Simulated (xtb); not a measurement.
Geometry relaxation, with input and output: CH4BrClGa (charge −1) (part 1 of 4)

System: CH4BrClGa, charge −1, SMILES Cl[CH2][GaH2-][Br].
Method: GFN1-xTB (xtb 6.7.1).

The geometry comes from this level: GFN2-xTB.

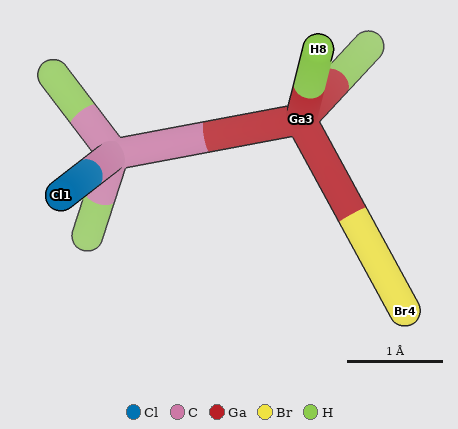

Fig. 1: The starting structure (stick view, seen at a tilt; atoms are numbered from 1 in the order of the input). Sticks mark near contacts. Bond lengths as drawn: Br–Ga 2.30 Å, C–Cl 1.80 Å, C–Ga 2.04 Å, C–H 1.10 Å and Ga–H 1.56 to 1.58 Å.

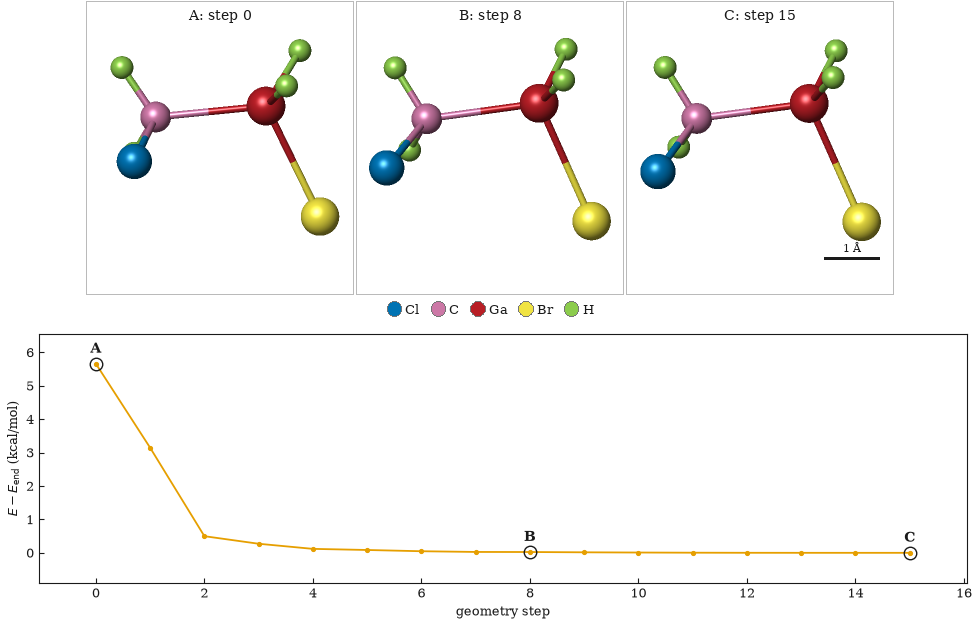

Fig. 2: Frames of the relaxation (ball-and-stick view, seen at a tilt) above the curves, on which the letters mark them (steps are counted from 0).

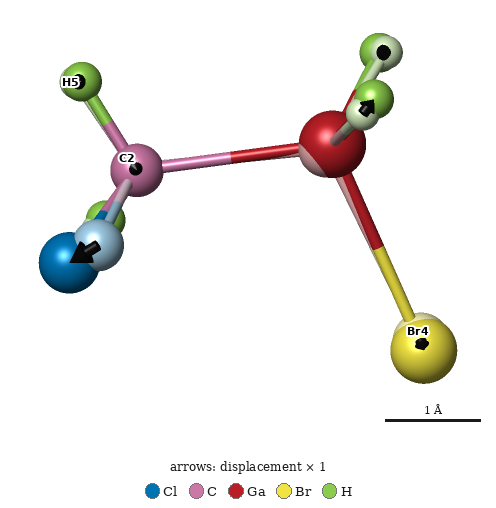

Fig. 3: Start (faint) and end (solid) with the displacements as black arrows, at true length (ball-and-stick view, seen at a tilt). The two geometries are laid on each other by the best rigid fit. The largest move after the best rigid fit is that of Cl1, 0.36 Å. Largest moves by element: Cl 0.36 Å, H 0.20 Å, Br 0.12 Å, C 0.10 Å, Ga 0.08 Å. Among the contacts that change: Ga3–Br4 2.299 → 2.406 Å, C2–Ga3 2.044 → 2.080 Å, Cl1–C2 1.801 → 1.829 Å, Ga3–H8 1.556 → 1.568 Å. Among the angles that change: Cl1–C2–Ga3 98.9° → 113.8°, Ga3–C2–H6 120.0° → 114.6°, Ga3–C2–H5 118.5° → 114.1°. After 15 geometry steps the energy has fallen by 5.66 kcal/mol. (Atoms are counted from 1 in the order of the input.)

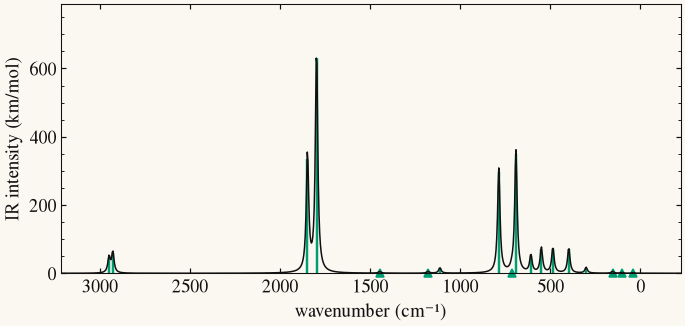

Fig. 4: Harmonic infrared spectrum, unscaled: sticks (degenerate modes added up, dark ones marked on the axis) with a Lorentzian envelope of 16 cm⁻¹ full width, scaled to the tallest stick. 18 modes from 41 to 2948 cm⁻¹, none imaginary. The strongest line is at 1797 cm⁻¹ (630 km/mol).

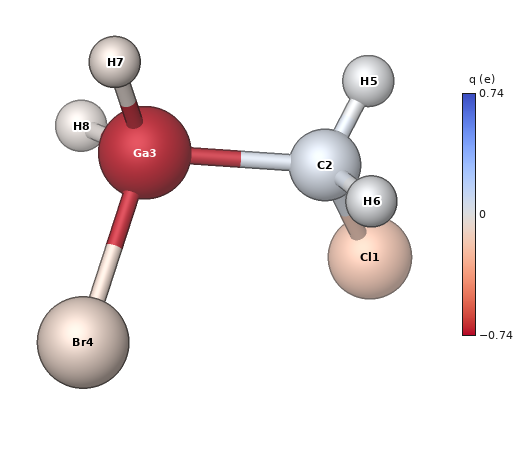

Fig. 5: Mulliken charges, as the colour of each atom (ball-and-stick view, seen at a tilt; atoms are numbered from 1 in the order of the input). By element: Cl −0.23, C +0.06, Ga −0.70, Br −0.08 and H −0.05 to +0.02 e.

The input that produced these results follows, with the program's output.

Input file (input.xyz):
```
8
CH4BrClGa
Cl    -1.41179000     1.04916000     1.21167000
C      0.22822000     0.97317000     0.47083000
Ga     0.12368000    -0.90031000    -0.33923000
Br    -1.07991000    -0.77774000    -2.29439000
H      0.92555000     1.14758000     1.29733000
H      0.28980000     1.85020000    -0.18394000
H      1.54259000    -1.44177000    -0.75669000
H     -0.61814000    -1.90030000     0.59442000
```

Launched with:
```bash
xtb --ohess vtight --chrg -1 --gfn 1 -- input.xyz > input.out
```

Log:
```
* xtb version 6.7.1
   ID    Z sym.   atoms
    1   17 Cl     1
    2    6 C      2
    3   31 Ga     3
    4   35 Br     4
    5    1 H      5-8

           -------------------------------------------------
          |                Calculation Setup                |
           -------------------------------------------------

          program call               : xtb --ohess vtight --chrg -1 --gfn 1 -- input.xyz
          coordinate file            : input.xyz
          omp threads                :                     1

molecular fragmentation (1/2 indicates fragments):
11111112
# atoms in fragment 1/2:     7     1
 fragment masses (1/2) :      200.11        1.01
CMA distance (Bohr)    :   3.896
constraining FC (au)   :  0.0500

           -------------------------------------------------
          |                 G F N 1 - x T B                 |
           -------------------------------------------------

      * Hamiltonian:
        H0-scaling (s, p, d)           1.850000    2.250000    2.000000
        zeta-weighting                 0.000000
      * Dispersion:
        s8                             2.400000
        a1                             0.630000
        a2                             5.000000
        s9                             0.000000
      * Repulsion:
        kExp                           1.500000
        rExp                           1.000000
      * Coulomb:
        alpha                          2.000000
        third order                    atomic
        anisotropic                    false
      * Halogen bond correction:
        rad-scale                      1.300000
        damping                        0.440000

          ...................................................
          :                      SETUP                      :
          :.................................................:
          :  # basis functions                  42          :
          :  # atomic orbitals                  39          :
          :  # shells                           19          :
          :  # electrons                        26          :
          :  # halogen bonds                     0          :
          :  max. iterations                   250          :
          :  Hamiltonian                  GFN1-xTB          :
          :  restarted?                      false          :
          :  GBSA solvation                  false          :
          :  PC potential                    false          :
          :  electronic temp.          300.0000000     K    :
          :  accuracy                    1.0000000          :
          :  -> integral cutoff          0.2500000E+02      :
          :  -> integral neglect         0.1000000E-07      :
          :  -> SCF convergence          0.1000000E-05 Eh   :
          :  -> wf. convergence          0.2000000E-04 e    :
          :  Broyden damping             0.4000000          :
          :  net charge                         -1          :
          :  unpaired electrons                  0          :
          ...................................................

 iter      E             dE          RMSdq      gap      omega  full diag
   1    -13.1477603 -0.131478E+02  0.117E+01    0.71       0.0  T
   2    -13.6717143 -0.523954E+00  0.534E+00    1.89       1.0  T
   3    -14.0913003 -0.419586E+00  0.295E+00    5.53       1.0  T
   4    -14.0938177 -0.251742E-02  0.147E+00    5.50       1.0  T
   5    -14.0941123 -0.294547E-03  0.172E-01    5.41       1.0  T
   6    -14.0944973 -0.385079E-03  0.184E-01    5.42       1.0  T
   7    -14.0946933 -0.195995E-03  0.203E-01    5.42       1.0  T
   8    -14.0937055  0.987878E-03  0.111E-01    5.53       1.0  T
   9    -14.0938700 -0.164568E-03  0.131E-01    5.46       1.0  T
  10    -14.0934154  0.454647E-03  0.296E-02    5.51       1.2  T
  11    -14.0933989  0.164732E-04  0.635E-03    5.50       5.6  T
  12    -14.0934015 -0.262112E-05  0.113E-02    5.50       3.1  T
  13    -14.0933985  0.306815E-05  0.126E-03    5.50      28.2  T
  14    -14.0933984  0.275024E-07  0.699E-04    5.50      50.6  T
  15    -14.0933984  0.108074E-07  0.155E-04    5.50     227.7  T
  16    -14.0933984  0.567814E-09  0.160E-05    5.50    2212.4  T

   *** convergence criteria satisfied after 16 iterations ***

         #    Occupation            Energy/Eh            Energy/eV
      -------------------------------------------------------------
         1        2.0000           -0.7543749             -20.5276
       ...           ...                  ...                  ...
         7        2.0000           -0.3434972              -9.3470
         8        2.0000           -0.3131155              -8.5203
         9        2.0000           -0.3081850              -8.3861
        10        2.0000           -0.3016829              -8.2092
        11        2.0000           -0.2937780              -7.9941
        12        2.0000           -0.2728435              -7.4244
        13        2.0000           -0.2527394              -6.8774 (HOMO)
        14                         -0.0505966              -1.3768 (LUMO)
        15                         -0.0018896              -0.0514
        16                          0.0247424               0.6733
        17                          0.0306345               0.8336
        18                          0.0357429               0.9726
       ...                                ...                  ...
        39                          1.0730557              29.1993
      -------------------------------------------------------------
                  HL-Gap            0.2021428 Eh            5.5006 eV
             Fermi-level           -0.1516680 Eh           -4.1271 eV

 SCC (total)                   0 d,  0 h,  0 min,  0.010 sec
 SCC setup                      ...        0 min,  0.000 sec (  0.644%)
 Dispersion                     ...        0 min,  0.000 sec (  0.247%)
 classical contributions        ...        0 min,  0.000 sec (  0.109%)
 integral evaluation            ...        0 min,  0.002 sec ( 22.606%)
 iterations                     ...        0 min,  0.004 sec ( 37.186%)
 molecular gradient             ...        0 min,  0.004 sec ( 38.225%)
 printout                       ...        0 min,  0.000 sec (  0.901%)

         :::::::::::::::::::::::::::::::::::::::::::::::::::::
         ::                     SUMMARY                     ::
         :::::::::::::::::::::::::::::::::::::::::::::::::::::
         :: total energy             -14.030592410649 Eh    ::
         :: gradient norm              0.054574148165 Eh/a0 ::
         :: HOMO-LUMO gap              5.500586914117 eV    ::
         ::.................................................::
         :: SCC energy               -14.093398415949 Eh    ::
         :: -> electrostatic           0.065236703264 Eh    ::
         :: repulsion energy           0.065844383545 Eh    ::
         :: dispersion energy         -0.003038378245 Eh    ::
         :: halogen bond corr.         0.000000000000 Eh    ::
         :: add. restraining           0.000000000000 Eh    ::
         :: total charge              -1.000000000000 e     ::
         :::::::::::::::::::::::::::::::::::::::::::::::::::::

      -----------------------------------------------------------
     |                   =====================                   |
     |                        A N C O P T                        |
     |                   =====================                   |
     |               Approximate Normal Coordinate               |
     |                Rational Function Optimizer                |
      -----------------------------------------------------------
      -----------------------------------------------------------
     |                   =====================                   |
     |                        A N C O P T                        |
     |                   =====================                   |
     |               Approximate Normal Coordinate               |
     |                Rational Function Optimizer                |
      -----------------------------------------------------------

          ...................................................
          :                      SETUP                      :
          :.................................................:
          :   optimization level         verytight          :
          :   max. optcycles                   200          :
          :   ANC micro-cycles                  20          :
          :   degrees of freedom                18          :
          :.................................................:
          :   RF solver                   davidson          :
          :   write xtbopt.log                true          :
          :   linear?                        false          :
          :   energy convergence         0.1000000E-06 Eh   :
          :   grad. convergence          0.2000000E-03 Eh/α :
          :   maxmium RF displ.          1.0000000          :
          :   Hlow (freq-cutoff)         0.1000000E-01      :
          :   Hmax (freq-cutoff)         5.0000000          :
          :   S6 in model hess.         20.0000000          :
          ...................................................

generating ANC from exact Hessian ...
Using Lindh-Hessian (1995)
 Shifting diagonal of input Hessian by    8.6287032223590961E-003
 Lowest  eigenvalues of input Hessian
    0.000000    0.000000    0.000000    0.000000    0.000000    0.000000
    0.010000    0.010572    0.011324    0.012786    0.013551    0.016684
    0.019697    0.033806    0.068357    0.072063    0.103537    0.120783
 Highest eigenvalues
    0.217980    0.333898    0.392406    0.735942    0.993188    1.003427

........................................................................
.............................. CYCLE    1 ..............................
........................................................................

 iter      E             dE          RMSdq      gap      omega  full diag
   1    -14.0933984 -0.140934E+02  0.628E-06    5.50       0.0  T
   2    -14.0933984 -0.587974E-12  0.736E-06    5.50    4803.4  T
   3    -14.0933984  0.115108E-11  0.366E-06    5.50    9671.8  T
     SCC iter.                  ...        0 min,  0.001 sec
     gradient                   ...        0 min,  0.004 sec
 * total energy  :   -14.0305924 Eh     change        0.5178080E-11 Eh
   gradient norm :     0.0545672 Eh/α   predicted     0.0000000E+00 (-100.00%)
   displ. norm   :     0.5568537 α      lambda       -0.2532469E-01
   maximum displ.:     0.3306160 α      in ANC's #7, #9, #11, ...

........................................................................
.............................. CYCLE    2 ..............................
........................................................................

 iter      E             dE          RMSdq      gap      omega  full diag
   1    -14.0773084 -0.140773E+02  0.737E-01    5.48       0.0  T
   2    -14.0833470 -0.603864E-02  0.222E-01    5.22       1.0  T
   3    -14.0839845 -0.637515E-03  0.123E-01    5.36       1.0  T
   4    -14.0841214 -0.136871E-03  0.113E-01    5.35       1.0  T
   5    -14.0841632 -0.418180E-04  0.118E-01    5.35       1.0  T
   6    -14.0837889  0.374333E-03  0.330E-02    5.41       1.1  T
   7    -14.0838008 -0.119652E-04  0.272E-02    5.40       1.3  T
   8    -14.0837931  0.777884E-05  0.190E-02    5.41       1.9  T
   9    -14.0837860  0.707229E-05  0.379E-04    5.41      93.2  T
  10    -14.0837860  0.119152E-08  0.256E-04    5.41     138.2  T
  11    -14.0837860  0.122913E-08  0.154E-04    5.41     229.4  T
  12    -14.0837860  0.490592E-09  0.210E-05    5.41    1679.7  T
     SCC iter.                  ...        0 min,  0.002 sec
     gradient                   ...        0 min,  0.004 sec
 * total energy  :   -14.0345989 Eh     change       -0.4006507E-02 Eh
   gradient norm :     0.0368644 Eh/α   predicted    -0.1658876E-01 ( 314.05%)
   displ. norm   :     0.2852284 α      lambda       -0.6765580E-02
   maximum displ.:     0.1596026 α      in ANC's #4, #7, #12, ...

........................................................................
.............................. CYCLE    3 ..............................
........................................................................

 iter      E             dE          RMSdq      gap      omega  full diag
   1    -14.0877810 -0.140878E+02  0.372E-01    5.20       0.0  T
   2    -14.0895431 -0.176205E-02  0.141E-01    5.39       1.0  T
   3    -14.0897698 -0.226704E-03  0.497E-02    5.37       1.0  T
   4    -14.0897936 -0.238149E-04  0.454E-02    5.38       1.0  T
   5    -14.0898220 -0.283790E-04  0.538E-02    5.38       1.0  T
   6    -14.0897505  0.714870E-04  0.124E-02    5.37       2.8  T
   7    -14.0897482  0.223904E-05  0.227E-03    5.37      15.6  T
   8    -14.0897482  0.829859E-07  0.323E-04    5.37     109.5  T
   9    -14.0897482  0.650576E-09  0.697E-05    5.37     507.1  T
  10    -14.0897482  0.377565E-10  0.272E-05    5.37    1301.9  T
     SCC iter.                  ...        0 min,  0.002 sec
     gradient                   ...        0 min,  0.004 sec
 * total energy  :   -14.0388165 Eh     change       -0.4217540E-02 Eh
   gradient norm :     0.0110988 Eh/α   predicted    -0.3658000E-02 ( -13.27%)
   displ. norm   :     0.2488081 α      lambda       -0.1515653E-02
   maximum displ.:     0.1960126 α      in ANC's #4, #7, #5, ...

........................................................................
.............................. CYCLE    4 ..............................
........................................................................
```

The xtb run behind this (8 atoms in its input) needed 0.54 s on one thread of Intel Xeon Platinum 8375C (Ice Lake). The host was shared with other jobs, which can slow a run.
